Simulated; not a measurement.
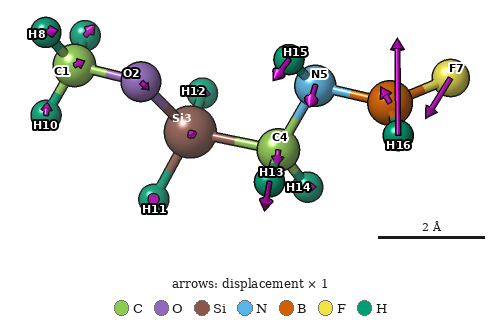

This is a relaxation of C2H9BFNOSi. The starting structure is drawn; purple arrows show the displacements, at their true length. The two geometries are superimposed by the best rigid fit.

A ball-and-stick model, seen from a free direction.

The run prepares the start of a later molecular dynamics calculation, from a guessed geometry.

The calculation used RKS PBE/STO-3G. (no spin polarisation; force threshold 0.02 eV/Å; at most 40 steps)

**Which element moves most?**

Hydrogen: up to 1.92 Å, against 0.94 Å for fluorine.

**Describe the change and its energy.**

Over 21 geometry steps the energy falls by 55.2 kcal/mol. Largest force component: 5.5 eV/Å at the start, 0.012 eV/Å at the end. The largest move after the best rigid fit is that of an H atom, 1.92 Å. Largest moves by element: H 1.92 Å, F 0.94 Å, N 0.69 Å, B 0.39 Å, C 0.35 Å, O 0.24 Å. Among the contacts that change: B–N 1.553 → 1.418 Å, C–H 1.234 → 1.115 Å, B–F 1.451 → 1.336 Å, H–Si 1.523 → 1.464 Å. Bond angles that change, for instance: C–N–B 110.1° → 126.1°, B–N–H 107.4° → 121.0°, O–Si–C 112.0° → 102.4°.

Limits of the set-up: STO-3G is a minimal basis, so the numbers are rough.

Time and hardware: the PBE/STO-3G relaxation behind this (16 atoms in its input) needed 51 s on one thread of Intel Xeon 6975P-C (Granite Rapids), with a peak memory of 0.22 GiB. Command: `dft run input.yaml --threads 1 --pin off --max-ram 2048MiB --backend cpu --events-out ev --progress --plain --runs-dir out`. The host was shared, and the program was a development build.
